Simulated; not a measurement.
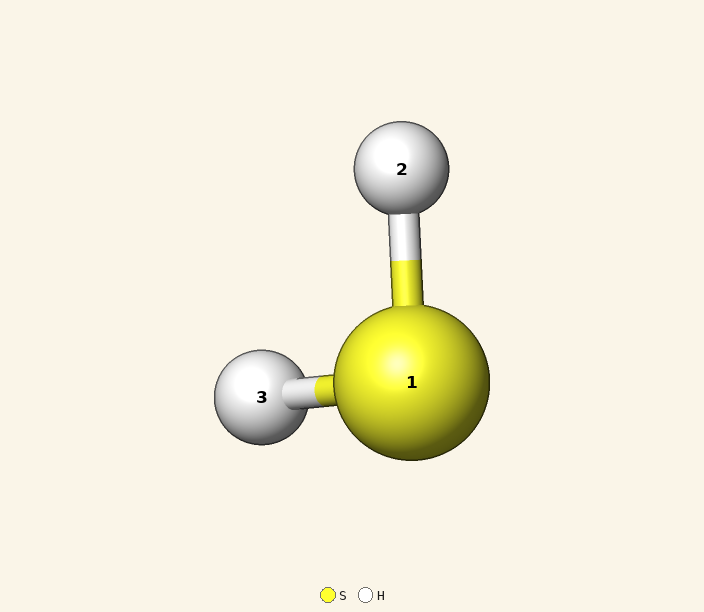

Numbered structure. The geometry was computed by an optimisation with PBE0-D4/def2-TZVP.

### How are the neighbours of atom 1 arranged?

S1 has 2 neighbours (H2 at 1.34, H3 at 1.34 Å); the arrangement is bent.

Cost: the PBE0-D4/def2-TZVP relaxation behind this (3 atoms in its input) needed 0.55 s (wall time) on 4 threads of Arm Neoverse V2. The host was shared, and the program was a development build.
